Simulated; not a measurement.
# Sensitivity of the G0W0 gap of Hf2CO2 (MXene monolayer)

A base run on Hf2CO2 (MXene monolayer), then changed inputs.

Main program and level: unnamed code; G0W0 on PBE, plane waves, PAW; PAW set soft_1.

### Step 1. The starting structure

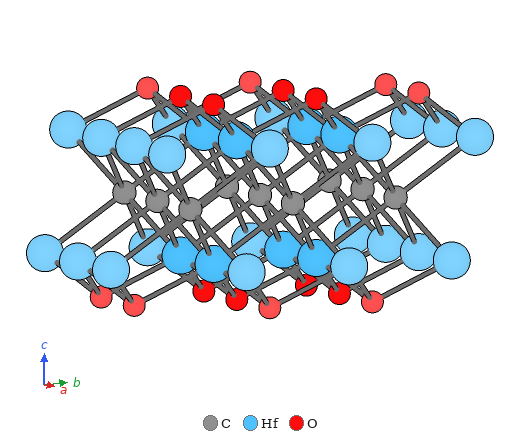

The starting structure, seen from the side, with the c axis up (carbon grey, hafnium blue, oxygen red). 2×2×1 cells are drawn. Some periodic images of atoms are drawn too.

The cell holds 5 atoms: 1 C, 2 Hf and 2 O. Cell: a = 3.275 Å, b = 3.275 Å, c = 32.500 Å, α = 90.0°, β = 90.0°, γ = 120.0°. It derives from C1Hf2O2. Vacuum lies along c.

The structure was relaxed with PBE. The runs that relaxed it are not among those shown. Spin-orbit coupling is left out unless a step names it. The Coulomb interaction is cut off across the vacuum.

### Step 2. The base run: 9×9×1 mesh, 206 empty bands, screening to 45 eV, PAW set soft_1 files

G0W0 replaces the xc potential by the self-energy, built once from these orbitals. Only a window of levels is corrected, while the sums run over the empty bands that the input names. This step takes PAW set soft_1 files.

input.yaml

```yaml
crystal:
  lattice:
    - [3.2745660404, 0.0, 0.0]
    - [-1.6372830202, 2.8358573773, 0.0]
    - [0.0, 0.0, 32.5]
  atoms:
    - { symbol: C, position: [0.0, 0.0, 0.5] }
    - { symbol: Hf, position: [0.3333333333, 0.6666666667, 0.5424288246] }
    - { symbol: Hf, position: [0.6666666667, 0.3333333333, 0.4575711754] }
    - { symbol: O, position: [0.6666666667, 0.3333333333, 0.5711778524] }
    - { symbol: O, position: [0.3333333333, 0.6666666667, 0.4288221476] }
  periodic: [true, true, false]
kpoints:
  mp_grid: { grid: [9, 9, 1] }
hamiltonian:
  xc: pbe
  pseudopotentials: { kind: paw, paw: { folder: soft_1 } }
scf:
  occupations: { method: fixed }
gw:
  n_empty_bands: 206
  ecut_chi: 45.0
  qp_bands: [v2, c2]
  qp_kpoints: band_edges
  screening: { model: contour_deformation }
```

The run is started by

```sh
dft run input.yaml --threads 2 --pin off --max-ram 73728MiB --backend cuda --events-out ev --progress --plain --runs-dir out --devices 1 --max-vram 13GiB
```

Numbers of over 12 decimals in the logs are rounded to 6 here.

Output:

```text
GPUs: using 1 of 1 available (devices: 1).
Engine: dft, x86_64-unknown-linux-gnu
Pseudopotentials: kind: paw
Pseudopotential: C, paw, valence charge 4, recommended cutoff 420 eV (normal), soft_1/C.paw
Pseudopotential: Hf, paw, valence charge 26, recommended cutoff 420 eV (normal), soft_1/Hf.paw
Pseudopotential: O, paw, valence charge 6, recommended cutoff 420 eV (normal), soft_1/O.paw
Functional definition: PBE
  parameter kappa = 0.804
  parameter beta = 0.066725
  exchange = pbe_x(kappa = kappa, mu = beta*pi^2/3)
  correlation = pbe_c(beta = beta)
device memory: the entry about to start is reckoned to put 2.9 GiB on a device that reports 61.8 GiB free (of which the cap on the GPU budget leaves the run 13.0 GiB)
GPU FFT provider: cuFFT
GPU libraries: cuBLAS 13.8.2, cuFFT 12.4.0, cuSOLVER 12.3.4
Crystal: 5 atoms, lattice volume = 301.802 Å³
Basis set: ecut = 420 eV, 6049 PW (Γ)
Bands: 41, of which v1, the nominal top of the filled ones, is band 34 counted from 1 (33 counted from 0)
Symmetry: 12 space group operations
Space group: P-3m1 (ITA 164), of the structure as read, at distance tolerance 6.7e-5 Å
k-points: 12 of 81
Non-local potential: C, projectors of the file, l = 0: 2, l = 1: 2, l = 2: 1
Non-local potential: Hf, projectors of the file, l = 0: 3, l = 1: 2, l = 2: 2, l = 3: 3
Non-local potential: O, projectors of the file, l = 0: 2, l = 1: 2, l = 2: 1
PAW form: soft (Blöchl's): semilocal exchange-correlation on the pseudo side does not see the compensation charge
PAW one-centre angular grid: C, 110 points (default); XC on 64 Gauss nodes
PAW one-centre angular grid: Hf, 590 points (default); XC on 64 Gauss nodes
PAW one-centre angular grid: O, 110 points (default); XC on 64 Gauss nodes
Initial density: superposition of atomic densities (neutral atoms: chi_scale 0, normalization atom)
Initial wavefunctions: pseudopotential atomic-orbital guess
GPU buffer pool allocated for 129600 grid points (all kernels)
GPU transforms: local potential and band sums: pruned to the plane-wave sphere, on 24×24×225
Functional: x = pbe(κ = 0.804, μ = 0.219515), c = pbe(β = 0.066725)
SCF iter   1: F=—  HF=-32843.032787 eV  |F-HF|=—  |Δ(HF+E_count)|=         —  Δρ=7.94e-2  dr2=2.40e1  ethr=3.10e-3  ⟨swp⟩=6.2  Hψ=2376  notcnv=0  defer=57
preconditioner: auto → Resta (q_TF=auto, 2.128 Å⁻¹)  ε∞=2.0  [insulator: Δε(μ)=3.229 eV  Ē_g=17.342 eV  n_scr=22 (ndim 8)  ℏωp=17.1 eV  f_vac=0.761  ε∞_Penn≈2.0  vacuum switching on, ρ_ref=2.2e-2 e/Å³]
SCF iter   2: F=—  HF=-32837.406207 eV  |F-HF|=—  |Δ(HF+E_count)|=    5.63e0  Δρ=4.18e-2  dr2=3.50e0  ethr=3.10e-3  ⟨swp⟩=5.0  Hψ=1619  notcnv=0  defer=54
SCF iter   3: F=—  HF=-32836.669091 eV  |F-HF|=—  |Δ(HF+E_count)|=   7.37e-1  Δρ=1.22e-2  dr2=4.20e-1  ethr=3.10e-3  ⟨swp⟩=2.8  Hψ=983  notcnv=0  defer=52
[...]
E_nonlocal   = 253.064767
  E_hartree    = 147187.087247
  E_xc         = -723.012409
  E_vxc        = -750.005998  (∫ρ·V_xc dr)
  E_paw        = -15823.596944  (= ΣΔE_a)
  E_vpaw       = -219.111247  (= ΣTr[D̂ρ^β])
  E_aug_tail   = 0.001622  (compensation charges beyond the density's cutoff)
  E_ewald      = 131389.880616
  E_smearing   = -0.000000  (= −TS)
  E_closure    = 0.000000  (closes the sum)
  Σ components = -32836.600543   (vs F -32836.600543, Δ=0.00e0)
--- Band table (eV; the first three rows and the last of 12) ---
  k-point 0: bands = [... 30 lower, -9.5764, -6.7191, -5.3371, -5.3371, -3.0973, -3.0973, -2.7466, -1.4418 (-1.4418°), ... 3 higher]
  k-point 1: bands = [... 30 lower, -9.3770, -6.4975, -6.2576, -5.7406, -3.2767, -2.5909, -2.4715, -1.3859 (-1.3859°), ... 3 higher]
  k-point 2: bands = [... 30 lower, -9.1838, -7.6099, -6.4120, -6.2881, -3.7550, -1.9435, -1.8664, -1.1890, ... 3 higher]
  k-point 11: bands = [... 30 lower, -9.2183, -7.8028, -7.7569, -7.7569, -2.7690, -1.7846, -1.7846, -0.8678, ... 3 higher]
  ° read free of the cell's end (the report's vacuum.weakly_bound_levels)
--- G₀W₀: contour deformation, 7 samples at zero and on the imaginary axis and 2 off it, 81 q-points, 206 empty bands' worth ---
  eigenvalues of the whole cell's RPA ε∞ on this k-mesh (on a slab, of 1 + 4πα/V) = 1.1660, 3.1391, 3.1391; static W/v taken at q = 0 is 0.525467
  gw.qp_kpoints: band_edges: 8 of 12 stored k-points solved, in 1 pass; an edge of the gap read off the rows below is read off those points alone
    valence top: of the k-points left out ik 5 came nearest to being solved in a further pass, in band 34 (counted from 1, as in the quasiparticle table): it holds the edge there only if its correction is more favourable than any solved in that band by at least 0.905 eV; those differ by 0.263 eV
    conduction bottom: of the k-points left out ik 7 came nearest to being solved in a further pass, in band 35 (counted from 1, as in the quasiparticle table): it holds the edge there only if its correction is more favourable than any solved in that band by at least 0.562 eV; those differ by 0.150 eV
    ik  band        ε_KS         Σx   Σc(E_QP)       V_xc       Z   E_QP_lin       E_QP  E_QP is
     0    33     -5.3371   -19.6780     2.0635   -17.6636  0.7533    -5.2880    -5.2879  root
     0    34     -5.3371   -19.6780     2.0635   -17.6636  0.7533    -5.2880    -5.2879  root
     0    35     -3.0973   -11.6656    -4.1336   -16.8287  0.7645    -2.0318    -2.0679  root
     0    36     -3.0973   -11.6656    -4.1336   -16.8287  0.7645    -2.0318    -2.0679  root
     1    33     -6.2576   -19.2121     2.2021   -16.9277  0.7447    -6.3402    -6.3399  root
     1    34     -5.7406   -19.0325     1.9224   -17.1208  0.7519    -5.7299    -5.7299  root
     1    35     -3.2767   -11.7691    -3.8911   -16.6286  0.7638    -2.2768    -2.3083  root
     1    36     -2.5909   -12.1097    -4.1662   -17.3367  0.7544    -1.4865    -1.5300  root
[...]
10    33     -7.6557   -20.4530     3.2257   -17.0419  0.7186    -7.8421    -7.8410  root
    10    34     -7.2917   -20.8371     3.2246   -17.3983  0.7294    -7.5070    -7.5059  root
    10    35     -3.0998   -12.0141    -3.9044   -16.9307  0.7558    -2.0486    -2.0877  root
    10    36     -1.8093   -11.3325    -4.5662   -16.9569  0.7416    -0.7081    -0.7511  root
[key lines of the parts left out:]
SCF converged after 11 iterations
Free energy (F): -32836.600543 eV
Fermi energy:    -5.337070 eV
```

Elapsed: 33 s, on 1 × NVIDIA H100 80GB HBM3 (shared by 6 runs) with 2 threads of AMD EPYC 7R13 (Zen 3), shared host; peak memory 1.5 GiB.

Reading the cycles: dr2 is the Hartree energy of the density residual (eV), the measure of convergence; HF is the Harris–Foulkes estimate of the energy, which meets the free energy F at convergence.

This step gave:

- bands summed: 240
- plane waves in the screening matrix: 197
- q-points in the mesh: 81
- G0W0 gap on the mesh: 1.846 eV
- k of the valence top: 0, 0, 0
- k of the conduction bottom: 0, 0.4444, 0
- starting gap on the mesh: 1.016 eV
- Z at the valence top: 0.7533
- Z at the conduction bottom: 0.7652
- least direct G0W0 gap on the computed points: 3.140 eV

The gap on the mesh goes from 1.02 eV to 1.85 eV, a correction of +0.83 eV. Between the two edge states, bare exchange in place of the xc potential would open the gap by 5.88 eV, and correlation takes back 5.05 eV.

### Step 3. Variant: frequency model

input.yaml: that of step 2 with these lines changed.

```diff
@@ -24,2 +24,2 @@
   qp_kpoints: band_edges
-  screening: { model: contour_deformation }
+  screening: { model: godby_needs }
```

Output:

```text
GPUs: using 1 of 1 available (devices: 1).
[...]
GPU FFT provider: cuFFT
GPU libraries: cuBLAS 13.8.2, cuFFT 12.4.0, cuSOLVER 12.3.4
Crystal: 5 atoms, lattice volume = 301.802 Å³
Basis set: ecut = 420 eV, 6049 PW (Γ)
Bands: 41, of which v1, the nominal top of the filled ones, is band 34 counted from 1 (33 counted from 0)
[... 1 set-up line as in the run before ...]
[...]
k-points: 12 of 81
[...]
GPU buffer pool allocated for 129600 grid points (all kernels)
[...]
SCF iter   1: F=—  HF=-32843.032787 eV  |F-HF|=—  |Δ(HF+E_count)|=         —  Δρ=7.94e-2  dr2=2.40e1  ethr=3.10e-3  ⟨swp⟩=6.2  Hψ=2376  notcnv=0  defer=57
[...]
SCF iter  11: F=-32836.600543 eV  HF=-32836.600543 eV  |F-HF|=2.40e-9  |Δ(HF+E_count)|=   2.67e-8  Δρ=1.01e-6  dr2=2.63e-9  ethr=6.95e-11  ⟨swp⟩=5.8  Hψ=1661  notcnv=0
SCF 1 converged in 11 iterations: F = -32836.600543 eV  dr2 = 2.63e-9
[...]
NSCF: frozen V_eff on 12 k-points
[...]
G₀W₀ screening: q 1/12
[... further progress lines ...]
[...]
SCF converged after 11 iterations
Free energy (F): -32836.600543 eV
[...]
Internal energy: -32836.600543 eV  (E = F + TS)
E sigma→0 (E₀):  -32836.600543 eV
Fermi energy:    -5.337070 eV
[...]
--- Band table (eV; the first three rows and the last of 12) ---
  k-point 0: bands = [... 30 lower, -9.5764, -6.7191, -5.3371, -5.3371, -3.0973, -3.0973, -2.7466, -1.4418 (-1.4418°), ... 3 higher]
  k-point 1: bands = [... 30 lower, -9.3770, -6.4975, -6.2576, -5.7406, -3.2767, -2.5909, -2.4715, -1.3859 (-1.3859°), ... 3 higher]
  k-point 2: bands = [... 30 lower, -9.1838, -7.6099, -6.4120, -6.2881, -3.7550, -1.9435, -1.8664, -1.1890, ... 3 higher]
  k-point 11: bands = [... 30 lower, -9.2183, -7.8028, -7.7569, -7.7569, -2.7690, -1.7846, -1.7846, -0.8678, ... 3 higher]
  ° read free of the cell's end (the report's vacuum.weakly_bound_levels)
--- G₀W₀: ω_p = 42.8373 eV, 81 q-points, 206 empty bands' worth ---
[...]
GN-PPA: 1078568/3445321 pairs with Re ω̃² < 0 across q-mesh
[...]
0    33     -5.3371   -19.6780     2.0585   -17.6636  0.8070    -5.2929    -5.2929  root
     0    34     -5.3371   -19.6780     2.0585   -17.6636  0.8070    -5.2929    -5.2929  root
     0    35     -3.0973   -11.6656    -4.0828   -16.8287  0.8274    -2.0103    -2.0171  root
     0    36     -3.0973   -11.6656    -4.0828   -16.8287  0.8274    -2.0103    -2.0171  root
     1    33     -6.2576   -19.2121     2.1565   -16.9277  0.8083    -6.3856    -6.3855  root
     1    34     -5.7406   -19.0325     1.8957   -17.1208  0.8092    -5.7566    -5.7566  root
     1    35     -3.2767   -11.7691    -3.8472   -16.6286  0.8256    -2.2587    -2.2644  root
     1    36     -2.5909   -12.1097    -4.0726   -17.3367  0.8230    -1.4288    -1.4365  root
[...]
10    33     -7.6557   -20.4530     3.1371   -17.0419  0.8004    -7.9301    -7.9296  root
    10    34     -7.2917   -20.8371     3.1563   -17.3983  0.8026    -7.5746    -7.5742  root
    10    35     -3.0998   -12.0141    -3.8269   -16.9307  0.8213    -2.0035    -2.0101  root
    10    36     -1.8093   -11.3325    -4.4358   -16.9569  0.8214    -0.6123    -0.6206  root
```

Wall time 41 s (1 × NVIDIA H100 80GB HBM3 (shared by 6 runs) with 2 threads); peak memory 1.8 GiB.

The G0W0 gap on the mesh is 1.882 eV.

Against the base:

```csv
setting,base,variant
frequency model,contour deformation,plasmon pole
```

```csv
quantity,variant,base
starting gap on the mesh,1.016,1.016
G0W0 gap on the mesh,1.882,1.846
least direct G0W0 gap on the computed points,3.217,3.140
Z at the valence top,0.807,0.753
Z at the conduction bottom,0.822,0.765
```

### Step 4. Summary of results

```json
{"base": "1.85 eV, 33 s", "frequency model": "1.88 eV, 41 s"}
```

Frequency model: the gap moves by +0.04 eV. All runs here use a coarse mesh and modest cutoffs; they test settings and are not final values. The mesh in the plane is coarse for a sheet; gap and any exciton binding can still move on denser ones. The many-body steps are scalar-relativistic: spin-orbit coupling is not in them.

[Paths, hosts, dates, memory and timing lines, banners, echoed tables and standing remarks are left out of the program output.]

[Logs are printed without paths, hosts, clocks, repeated set-up lines and the standing remarks that a program may print on its own settings, such as how far it seeks lower states.]

[Runs of the session that timed out or met a known fault of the program may be left out.]

[Cells called generated may have been cut or substituted from an entry of the Crystallography Open Database or the Materials Project.]

[Hosts, paths, dates, database ids (printed as entryN), source tags and the programs' standing remarks are cut or masked in the printed files.]
